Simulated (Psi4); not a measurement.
**PBE/def2-SVP (core potential, sweep point 2) run of SnCl2 (SMILES [Cl][Sn][Cl])**

What is the vertical singlet–triplet gap of SnCl2 at PBE/def2-SVP (core potential, sweep point 2)? The job is set up through a Python script.

Program for the calculation: Psi4 1.11.

**1. The system as given**

The species is SnCl2 (3 atoms), meant as a singlet with charge 0. SMILES: `[Cl][Sn][Cl]`. The shape is that of a PBE0-D4/def2-TZVP optimisation.

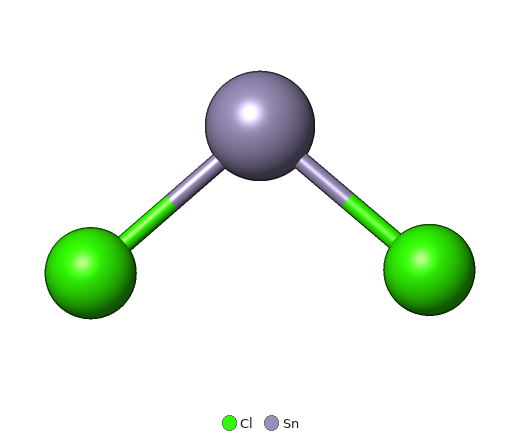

The structure, seen from a chosen angle (chlorine green, tin purple).

**2. A single-point energy at PBE/def2-SVP (core potential, sweep point 2)**

Input file job.py:

```python
import psi4

psi4.set_memory('1600 MB')
psi4.set_num_threads(1)
psi4.set_output_file('psi4.out', False)

m = psi4.geometry("""
0 1
Cl     1.154200     1.220700     0.756000
Sn    -0.796900     0.518900    -0.376600
Cl    -0.368200    -1.804500    -0.392600
symmetry c1
""")

psi4.set_options({
    'basis': 'def2-SVP',
    'reference': 'rks',
    'puream': True,
    'scf_type': 'pk',
    'dft_radial_points': 99,
    'dft_spherical_points': 590,
})

result, w = psi4.energy("pbe", molecule=m, return_wfn=True)
print(f'total energy {result:.8f} hartree = {result * 27.211386:.5f} eV')
```

Started as:

```
python job.py
```

psi4.out:

```text
[...]
    !!!  WARNING: ECP capability is in beta. Please check occupations closely.  !!!
[...]
  Running in c1 symmetry.
[...]
  Nuclear repulsion =  210.297974598311555
[...]
  Multiplicity = 1
[...]
  Nalpha       = 28
  Nbeta        = 28
[...]
    Number of basis functions: 62
[...]
   @RKS iter   1: -1134.07126670884054   -1.10655e+00   5.98524e-03 ADIIS/DIIS
[...]
   @RKS iter   9: -1134.14042591574434   -4.77667e-09   1.34716e-07 DIIS
[...]
    Orbital Energies [Eh]
    ---------------------
    Doubly Occupied:
       1A   -100.620846     2A   -100.620803     3A     -9.156208
       4A     -9.156177     5A     -6.983161     6A     -6.983157
       7A     -6.979081     8A     -6.979074     9A     -6.977131
      10A     -6.977122    11A     -4.933344    12A     -3.318066
      13A     -3.312841    14A     -3.310306    15A     -0.980691
      16A     -0.977902    17A     -0.977248    18A     -0.975721
      19A     -0.971553    20A     -0.728200    21A     -0.710625
      22A     -0.442196    23A     -0.325423    24A     -0.293004
      25A     -0.291659    26A     -0.272205    27A     -0.260836
      28A     -0.247150
[...]
  @RKS Final Energy: -1134.14042591574434
   => Energetics <=
    Nuclear Repulsion Energy =            210.2979745983115549
    One-Electron Energy =               -2067.0638593669809779
    Two-Electron Energy =                 796.8393111393968411
    DFT Exchange-Correlation Energy =     -74.2138522864717629
    Empirical Dispersion Energy =           0.0000000000000000
    VV10 Nonlocal Energy =                  0.0000000000000000
    Total Energy =                      -1134.1404259157443448
[...]
 Multipole Moments:
 ------------------------------------------------------------------------------------
     Multipole            Electronic (a.u.)      Nuclear  (a.u.)        Total (a.u.)
 ------------------------------------------------------------------------------------
 L = 1.  Multiply by 2.5417464519 to convert [e a0] to [Debye]
 Dipole X            :        -34.0862243           33.1509764           -0.9352479
 Dipole Y            :         21.1552238          -20.5747249            0.5804990
 Dipole Z            :         -0.0000022           -0.0000000           -0.0000022
 Magnitude           :                                                    1.1007578
[...]
```

Standard output:

```text
total energy -1134.14042592 hartree = -30861.53291 eV
```

Wall time 4.8 s (1 thread of Intel Xeon Platinum 8488C (Sapphire Rapids), shared host); peak memory 0.45 GiB.

**3. The triplet**

Input file cl2sn.py:

```python
import psi4

psi4.set_memory('1600 MB')
psi4.set_num_threads(1)
psi4.core.set_output_file('cl2sn.out', False)

m = psi4.geometry("""
0 3
Cl     1.154200     1.220700     0.756000
Sn    -0.796900     0.518900    -0.376600
Cl    -0.368200    -1.804500    -0.392600
symmetry c1
""")

psi4.set_options({
    'reference': 'uks',
    'puream': True,
    'scf_type': 'pk',
    'dft_radial_points': 99,
    'dft_spherical_points': 590,
    'maxiter': 150,
})

e_tot = psi4.energy('pbe/def2-SVP')
print(f'pbe/def2-SVP energy: {e_tot:.10f} Eh')
for k, v in sorted(psi4.core.scalar_variables().items()):
    print(f'{k:45s} {v:18.10f}')
```

Started as:

```
python cl2sn.py
```

cl2sn.out:

```text
[...]
    !!!  WARNING: ECP capability is in beta. Please check occupations closely.  !!!
[...]
  Running in c1 symmetry.
[...]
  Nuclear repulsion =  210.297974598311555
[...]
  Multiplicity = 3
[...]
  Nalpha       = 29
  Nbeta        = 27
[...]
    Number of basis functions: 62
[...]
   @UKS iter   1: -1133.94841456881795   -9.83702e-01   6.01702e-03 ADIIS/DIIS
[...]
   @UKS iter  10: -1134.03364048314461   -2.73417e-09   1.58195e-07 DIIS
[...]
   @S^2 Observed:                2.002113866E+00
[...]
    Orbital Energies [Eh]
    ---------------------
    Alpha Occupied:
       1A   -100.648419     2A   -100.648376     3A     -9.183004
       4A     -9.182973     5A     -7.014383     6A     -7.014381
       7A     -7.003758     8A     -7.003750     9A     -7.002914
      10A     -7.002908    11A     -4.935049    12A     -3.318464
      13A     -3.317456    14A     -3.310632    15A     -0.988102
      16A     -0.982332    17A     -0.976241    18A     -0.975990
      19A     -0.975521    20A     -0.752223    21A     -0.736382
      22A     -0.460063    23A     -0.354139    24A     -0.313782
      25A     -0.305546    26A     -0.287856    27A     -0.281828
      28A     -0.280961    29A     -0.146596
    Alpha Virtual:
[...]
  @UKS Final Energy: -1134.03364048314461
   => Energetics <=
    Nuclear Repulsion Energy =            210.2979745983115549
    One-Electron Energy =               -2066.1863191112697677
    Two-Electron Energy =                 796.0358564445823504
    DFT Exchange-Correlation Energy =     -74.1811524147688743
    Empirical Dispersion Energy =           0.0000000000000000
    VV10 Nonlocal Energy =                  0.0000000000000000
    Total Energy =                      -1134.0336404831446089
[...]
 Multipole Moments:
 ------------------------------------------------------------------------------------
     Multipole            Electronic (a.u.)      Nuclear  (a.u.)        Total (a.u.)
 ------------------------------------------------------------------------------------
 L = 1.  Multiply by 2.5417464519 to convert [e a0] to [Debye]
 Dipole X            :        -33.8282812           33.1509764           -0.6773048
 Dipole Y            :         20.9951097          -20.5747249            0.4203848
 Dipole Z            :         -0.0000003           -0.0000000           -0.0000003
 Magnitude           :                                                    0.7971607
[...]
```

Standard output:

```text
pbe/def2-SVP energy: -1134.0336404831 Eh
CURRENT ENERGY                                  -1134.0336404831
CURRENT REFERENCE ENERGY                        -1134.0336404831
DD SOLVATION ENERGY                                 0.0000000000
DFT FUNCTIONAL TOTAL ENERGY                     -1134.0336404831
DFT TOTAL ENERGY                                -1134.0336404831
DFT VV10 ENERGY                                     0.0000000000
DFT XC ENERGY                                     -74.1811524148
GRID ELECTRONS ALPHA                               29.0000005056
GRID ELECTRONS BETA                                27.0000005089
GRID ELECTRONS TOTAL                               56.0000010146
NUCLEAR REPULSION ENERGY                          210.2979745983
ONE-ELECTRON ENERGY                             -2066.1863191113
PCM POLARIZATION ENERGY                             0.0000000000
PE ENERGY                                           0.0000000000
SCF ITERATION ENERGY                            -1134.0336404831
SCF ITERATIONS                                     10.0000000000
SCF TOTAL ENERGY                                -1134.0336404831
TWO-ELECTRON ENERGY                               796.0358564446
XC GRID RADIAL POINTS                              99.0000000000
XC GRID SPHERICAL POINTS                          590.0000000000
XC GRID TOTAL POINTS                           162344.0000000000
```

It took 6 s on 1 thread of Intel Xeon Platinum 8488C (Sapphire Rapids), shared host; peak memory 0.46 GiB.

**4. Results**

Level: PBE/def2-SVP (core potential, sweep point 2).

```
                                        quantity           value
                           singlet: total energy  -1134.14043 Eh
                          singlet: dipole moment          2.80 D
                            singlet: HOMO energy        -6.73 eV
                            singlet: LUMO energy        -3.59 eV
                          singlet: HOMO–LUMO gap         3.13 eV
                           triplet: total energy  -1134.03364 Eh
                          triplet: dipole moment          2.03 D
     triplet: HOMO energy (highest over α and β)        -3.99 eV
                                   triplet: ⟨S²⟩           2.002
vertical energy of the triplet above the singlet        2.906 eV
```

In words: At this shape the triplet lies 2.91 eV (67 kcal/mol) above the singlet.
